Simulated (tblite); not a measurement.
Geometry relaxation of C2H2F3

System: C2H2F3, multiplicity 2, SMILES [CH2]C(F)(F)F.
Method: GFN2-xTB geometry optimisation, gas phase (tblite 0.8.0).

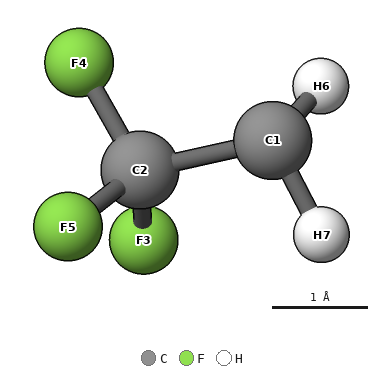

**Figure 1.** The structure as given in the input (ball-and-stick view, seen at a tilt; atoms are numbered from 1 in the order of the input).

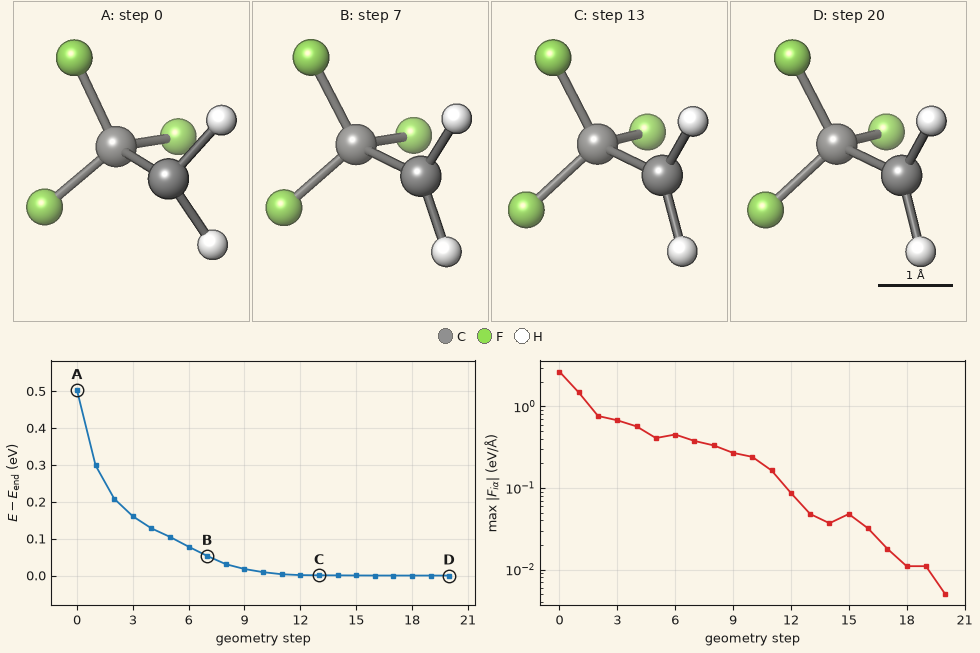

**Figure 2.** Frames of the relaxation (ball-and-stick view, seen at a tilt) above the curves, on which the letters mark them (steps are counted from 0).

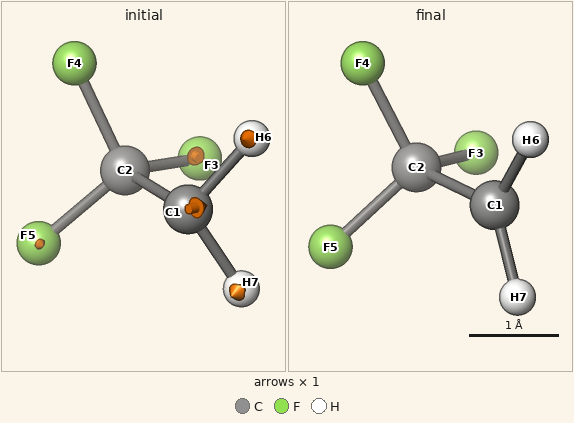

**Figure 3.** Before (left) and after (right) the relaxation, at one scale (ball-and-stick view, seen at a tilt). The orange arrows give the displacements, at true length. The largest move after the best rigid fit is that of C1, 0.31 Å. By element the largest moves are C 0.31 Å, F 0.25 Å, H 0.23 Å. Among the contacts that change: C1–C2 1.519 → 1.470 Å, C2–F3 1.311 → 1.360 Å, C1–H7 1.118 → 1.071 Å, C1–H6 1.103 → 1.071 Å. Among the angles that change: H6–C1–H7 106.8° → 121.9°, C2–C1–H7 105.0° → 118.9°, C2–C1–H6 106.7° → 119.2°. The energy falls by 0.503 eV in 20 geometry steps. The largest force component goes from 2.7 to 0.005 eV/Å. (Atoms are counted from 1 in the order of the input.)

The input that produced these results follows, with the program's output.

**Input file**
```
{"job": {"kind": "relax", "xc": "GFN2-xTB", "basis": "xTB"}, "charge": 0, "multiplicity": 2}
C     -0.444100     0.664500    -0.441100
C     -1.408100    -0.246700     0.298600
F     -2.514200     0.383400     0.612100
F     -0.872100    -0.655800     1.461500
F     -1.705500    -1.341500    -0.376700
H     -0.196900     1.490100     0.247200
H     -1.044700     1.106200    -1.273600
```

The first line tells a small driver script what to run in tblite; the rest is the geometry in Å.

Launched with:
```bash
OMP_NUM_THREADS=1 python <driver script> task.json out
```

**What the program printed**
```
step      E/eV     max force
  0    -527.77461    3.178
  1    -527.97883    1.801
  2    -528.06897    0.775
  3    -528.11659    0.708
  4    -528.14934    0.677
  5    -528.17262    0.662
  6    -528.19918    0.673
  7    -528.22421    0.522
  8    -528.24656    0.354
  9    -528.25963    0.319
 10    -528.26813    0.267
 11    -528.27380    0.178
 12    -528.27615    0.098
 13    -528.27668    0.060
 14    -528.27688    0.050
 15    -528.27711    0.052
 16    -528.27728    0.037
 17    -528.27735    0.024
 18    -528.27737    0.012
 19    -528.27738    0.011
 20    -528.27739    0.005
```

**Trajectory as extended XYZ (Å, eV, eV/Å), 21 frames, from step=0 to step=20**
```
7
Properties=species:S:1:pos:R:3:forces:R:3 step=0 energy=-527.77461
C    -0.4441    0.6645   -0.4411   -2.6760   1.6480   0.4740
C    -1.4081   -0.2467    0.2986    2.3760  -0.3270  -0.1410
F    -2.5142    0.3834    0.6121   -1.0900   0.5870   0.0580
F    -0.8721   -0.6558    1.4615    0.0280  -0.1540   0.2980
F    -1.7055   -1.3415   -0.3767   -0.4200  -0.4810  -0.3610
H    -0.1969    1.4901    0.2472    0.6910  -0.6350  -0.3980
H    -1.0447    1.1062   -1.2736    1.0910  -0.6380   0.0710
7
Properties=species:S:1:pos:R:3:forces:R:3 step=1 energy=-527.97883
C    -0.4823    0.6881   -0.4343   -1.4870   0.8370   0.5770
C    -1.3742   -0.2514    0.2966    0.4420  -0.2780   0.1040
F    -2.5298    0.3918    0.6129   -0.1090  -0.0210  -0.1170
F    -0.8717   -0.6580    1.4657    0.1040  -0.1030   0.1130
F    -1.7115   -1.3484   -0.3818   -0.1000   0.0030  -0.0780
H    -0.1870    1.4810    0.2415    0.6700  -0.1880  -0.0890
H    -1.0291    1.0971   -1.2726    0.4800  -0.2510  -0.5110
7
Properties=species:S:1:pos:R:3:forces:R:3 step=2 energy=-528.06897
C    -0.5246    0.7122   -0.4193   -0.5520   0.2640   0.3890
C    -1.3575   -0.2589    0.2987   -0.4020  -0.1360   0.1740
F    -2.5352    0.3929    0.6103   -0.0050  -0.2300  -0.0190
F    -0.8691   -0.6608    1.4692    0.1500  -0.1150   0.0550
F    -1.7150   -1.3495   -0.3846    0.0680   0.1010   0.0060
H    -0.1693    1.4749    0.2384    0.6230   0.1510   0.1600
H    -1.0149    1.0895   -1.2845    0.1190  -0.0350  -0.7650
7
Properties=species:S:1:pos:R:3:forces:R:3 step=3 energy=-528.11659
C    -0.5601    0.7317   -0.4036   -0.0340   0.2030   0.0210
C    -1.3543   -0.2656    0.3032   -0.6770   0.0830   0.1890
F    -2.5403    0.3895    0.6090   -0.1110  -0.3410   0.1310
F    -0.8647   -0.6650    1.4725    0.1210  -0.1170   0.0010
F    -1.7158   -1.3489   -0.3865    0.1280   0.0630   0.0200
H    -0.1465    1.4745    0.2399    0.4730   0.1640   0.1440
H    -1.0039    1.0842   -1.3065    0.1000  -0.0550  -0.5080
7
Properties=species:S:1:pos:R:3:forces:R:3 step=4 energy=-528.14934
C    -0.5918    0.7543   -0.3915    0.2700   0.1430  -0.1230
C    -1.3623   -0.2689    0.3103   -0.5700   0.3540   0.0930
F    -2.5489    0.3804    0.6114   -0.2660  -0.4090   0.2830
F    -0.8588   -0.6708    1.4755    0.0370  -0.0660  -0.0920
F    -1.7144   -1.3482   -0.3881    0.1420   0.0340   0.0230
H    -0.1183    1.4761    0.2429    0.2490   0.0300  -0.0170
H    -0.9911    1.0774   -1.3325    0.1380  -0.0860  -0.1670
7
Properties=species:S:1:pos:R:3:forces:R:3 step=5 energy=-528.17262
C    -0.6112    0.7742   -0.3844    0.3020   0.0310  -0.1680
C    -1.3765   -0.2642    0.3168   -0.2870   0.4100  -0.0020
F    -2.5610    0.3664    0.6188   -0.3800  -0.3990   0.3670
F    -0.8541   -0.6762    1.4758   -0.0540   0.0320  -0.1850
F    -1.7110   -1.3472   -0.3891    0.1370   0.0900   0.0240
H    -0.0934    1.4769    0.2440    0.0890  -0.0670  -0.1460
H    -0.9785    1.0705   -1.3538    0.1910  -0.0990   0.1110
7
Properties=species:S:1:pos:R:3:forces:R:3 step=6 energy=-528.19918
C    -0.6266    0.7959   -0.3796    0.1850  -0.1010  -0.1000
C    -1.3979   -0.2509    0.3238    0.1210   0.2810  -0.1020
F    -2.5822    0.3423    0.6346   -0.4530  -0.3060   0.3920
F    -0.8502   -0.6810    1.4718   -0.1320   0.1760  -0.2340
F    -1.7042   -1.3435   -0.3895    0.1040   0.1920  -0.0090
H    -0.0638    1.4765    0.2420   -0.0590  -0.1600  -0.2730
H    -0.9605    1.0610   -1.3751    0.2330  -0.0830   0.3260
7
Properties=species:S:1:pos:R:3:forces:R:3 step=7 energy=-528.22421
C    -0.6346    0.8117   -0.3773   -0.0250  -0.1900   0.0150
C    -1.4176   -0.2336    0.3284    0.3780   0.0650  -0.1310
F    -2.6096    0.3137    0.6568   -0.3730  -0.1830   0.3160
F    -0.8492   -0.6816    1.4634   -0.1360   0.2930  -0.1720
F    -1.6955   -1.3355   -0.3898    0.0440   0.2600  -0.0960
H    -0.0384    1.4740    0.2355   -0.1230  -0.1920  -0.3110
H    -0.9407    1.0515   -1.3889    0.2370  -0.0520   0.3780
7
Properties=species:S:1:pos:R:3:forces:R:3 step=8 energy=-528.24656
C    -0.6397    0.8209   -0.3753   -0.2010  -0.1800   0.1240
C    -1.4316   -0.2165    0.3305    0.3260  -0.1200  -0.0670
F    -2.6404    0.2834    0.6831   -0.1130  -0.0850   0.1490
F    -0.8506   -0.6761    1.4526   -0.0580   0.3330  -0.0050
F    -1.6862   -1.3226   -0.3921   -0.0270   0.2470  -0.2130
H    -0.0179    1.4688    0.2241   -0.1160  -0.1730  -0.2590
H    -0.9191    1.0426   -1.3948    0.1900  -0.0210   0.2710
7
Properties=species:S:1:pos:R:3:forces:R:3 step=9 energy=-528.25963
C    -0.6456    0.8230   -0.3720   -0.2190  -0.0860   0.1300
C    -1.4363   -0.2082    0.3311    0.0950  -0.1620   0.0140
F    -2.6601    0.2629    0.7015    0.0980  -0.0390   0.0150
F    -0.8521   -0.6668    1.4464    0.0350   0.2660   0.1460
F    -1.6811   -1.3104   -0.3977   -0.0630   0.1580  -0.2700
H    -0.0074    1.4628    0.2128   -0.0660  -0.1250  -0.1550
H    -0.9030    1.0369   -1.3940    0.1190  -0.0110   0.1190
7
Properties=species:S:1:pos:R:3:forces:R:3 step=10 energy=-528.26813
C    -0.6551    0.8243   -0.3670   -0.1330   0.0320   0.0570
C    -1.4382   -0.2058    0.3322   -0.1020  -0.1160   0.0650
F    -2.6711    0.2486    0.7136    0.1840  -0.0210  -0.0500
F    -0.8520   -0.6562    1.4456    0.0850   0.1520   0.2030
F    -1.6790   -1.2998   -0.4065   -0.0590   0.0590  -0.2410
H    -0.0006    1.4566    0.2028   -0.0270  -0.0850  -0.0540
H    -0.8897    1.0326   -1.3926    0.0510  -0.0220   0.0200
7
Properties=species:S:1:pos:R:3:forces:R:3 step=11 energy=-528.27380
C    -0.6667    0.8279   -0.3618   -0.0320   0.0930  -0.0160
C    -1.4408   -0.2065    0.3344   -0.1640  -0.0230   0.0660
F    -2.6762    0.2381    0.7212    0.1610  -0.0180  -0.0550
F    -0.8500   -0.6464    1.4492    0.0740   0.0460   0.1510
F    -1.6787   -1.2915   -0.4174   -0.0290  -0.0040  -0.1430
H     0.0052    1.4503    0.1948   -0.0060  -0.0550   0.0240
H    -0.8784    1.0285   -1.3923   -0.0050  -0.0380  -0.0270
7
Properties=species:S:1:pos:R:3:forces:R:3 step=12 energy=-528.27615
C    -0.6751    0.8327   -0.3588    0.0130   0.0700  -0.0340
C    -1.4442   -0.2073    0.3368   -0.0870   0.0360   0.0260
F    -2.6767    0.2324    0.7241    0.0780  -0.0150  -0.0230
F    -0.8476   -0.6412    1.4535    0.0280   0.0020   0.0480
F    -1.6790   -1.2876   -0.4252    0.0030  -0.0040  -0.0440
H     0.0093    1.4460    0.1914   -0.0050  -0.0430   0.0510
H    -0.8722    1.0253   -1.3937   -0.0300  -0.0460  -0.0240
7
Properties=species:S:1:pos:R:3:forces:R:3 step=13 energy=-528.27668
C    -0.6780    0.8357   -0.3583    0.0070   0.0280  -0.0190
C    -1.4464   -0.2068    0.3379   -0.0060   0.0370  -0.0040
F    -2.6761    0.2304    0.7247    0.0180  -0.0060   0.0000
F    -0.8465   -0.6400    1.4552    0.0000   0.0030  -0.0080
F    -1.6790   -1.2866   -0.4279    0.0170   0.0160  -0.0030
H     0.0111    1.4441    0.1914   -0.0070  -0.0360   0.0480
H    -0.8706    1.0235   -1.3950   -0.0300  -0.0420  -0.0140
7
Properties=species:S:1:pos:R:3:forces:R:3 step=14 energy=-528.27688
C    -0.6791    0.8375   -0.3583    0.0000   0.0080  -0.0080
C    -1.4474   -0.2058    0.3382    0.0270   0.0210  -0.0140
F    -2.6760    0.2293    0.7252   -0.0060   0.0030   0.0080
F    -0.8461   -0.6397    1.4555   -0.0070   0.0100  -0.0260
F    -1.6785   -1.2859   -0.4287    0.0190   0.0260   0.0070
H     0.0120    1.4429    0.1922   -0.0090  -0.0320   0.0370
H    -0.8704    1.0220   -1.3961   -0.0250  -0.0360  -0.0040
7
Properties=species:S:1:pos:R:3:forces:R:3 step=15 energy=-528.27711
C    -0.6802    0.8396   -0.3586   -0.0120  -0.0160   0.0090
C    -1.4481   -0.2042    0.3383    0.0480   0.0010  -0.0190
F    -2.6761    0.2280    0.7260   -0.0290   0.0150   0.0120
F    -0.8458   -0.6389    1.4552   -0.0050   0.0160  -0.0320
F    -1.6775   -1.2844   -0.4295    0.0180   0.0260   0.0080
H     0.0129    1.4408    0.1940   -0.0050  -0.0190   0.0220
H    -0.8707    1.0194   -1.3973   -0.0150  -0.0230   0.0000
7
Properties=species:S:1:pos:R:3:forces:R:3 step=16 energy=-528.27728
C    -0.6815    0.8413   -0.3586   -0.0080  -0.0150   0.0100
C    -1.4483   -0.2026    0.3382    0.0320  -0.0140  -0.0110
F    -2.6768    0.2268    0.7272   -0.0280   0.0200   0.0080
F    -0.8455   -0.6378    1.4544    0.0030   0.0150  -0.0240
F    -1.6763   -1.2825   -0.4304    0.0130   0.0150   0.0010
H     0.0137    1.4385    0.1958   -0.0060  -0.0100   0.0040
H    -0.8709    1.0167   -1.3985   -0.0040  -0.0110   0.0110
7
Properties=species:S:1:pos:R:3:forces:R:3 step=17 energy=-528.27735
C    -0.6816    0.8414   -0.3587   -0.0100  -0.0180   0.0130
C    -1.4477   -0.2023    0.3378    0.0060  -0.0070  -0.0030
F    -2.6770    0.2271    0.7275   -0.0180   0.0160   0.0020
F    -0.8454   -0.6369    1.4538    0.0110   0.0060  -0.0090
F    -1.6756   -1.2815   -0.4309    0.0070   0.0000  -0.0050
H     0.0133    1.4371    0.1969    0.0040   0.0040   0.0030
H    -0.8716    1.0154   -1.3984   -0.0010  -0.0010  -0.0010
7
Properties=species:S:1:pos:R:3:forces:R:3 step=18 energy=-528.27737
C    -0.6821    0.8413   -0.3584    0.0030   0.0010   0.0010
C    -1.4476   -0.2022    0.3378   -0.0110  -0.0050   0.0030
F    -2.6776    0.2272    0.7278   -0.0030   0.0090  -0.0030
F    -0.8451   -0.6366    1.4535    0.0100   0.0020  -0.0030
F    -1.6752   -1.2811   -0.4311    0.0030  -0.0040  -0.0050
H     0.0135    1.4369    0.1971   -0.0030  -0.0010  -0.0030
H    -0.8715    1.0149   -1.3985    0.0010  -0.0020   0.0080
7
Properties=species:S:1:pos:R:3:forces:R:3 step=19 energy=-528.27738
C    -0.6818    0.8409   -0.3584    0.0010   0.0000   0.0020
C    -1.4475   -0.2025    0.3377   -0.0110   0.0010   0.0030
F    -2.6774    0.2278    0.7275    0.0000   0.0030  -0.0030
F    -0.8449   -0.6365    1.4535    0.0080   0.0000  -0.0010
F    -1.6752   -1.2813   -0.4312    0.0010  -0.0050  -0.0030
H     0.0131    1.4370    0.1971    0.0010   0.0020   0.0010
H    -0.8718    1.0151   -1.3981    0.0000  -0.0010   0.0010
7
Properties=species:S:1:pos:R:3:forces:R:3 step=20 energy=-528.27739
C    -0.6817    0.8407   -0.3583    0.0000   0.0010   0.0010
C    -1.4476   -0.2026    0.3377   -0.0050   0.0020   0.0010
F    -2.6775    0.2281    0.7273    0.0010   0.0000  -0.0020
F    -0.8447   -0.6365    1.4534    0.0030  -0.0010  -0.0010
F    -1.6752   -1.2815   -0.4312    0.0000  -0.0020   0.0000
H     0.0130    1.4370    0.1971    0.0000   0.0010   0.0010
H    -0.8719    1.0151   -1.3979    0.0000  -0.0010   0.0010
```

**Results in brief**

| quantity | value |
| --- | --- |
| outcome | converged |
| total energy | −528.2774 eV |
| hardware | 1 CPU thread, shared host |
| peak memory | 0.3 GiB |

Time and hardware: the GFN2-xTB geometry optimisation behind this (7 atoms in its input) took 0.06 s of wall time on one thread of Arm Neoverse V1. The machine was shared with other jobs.
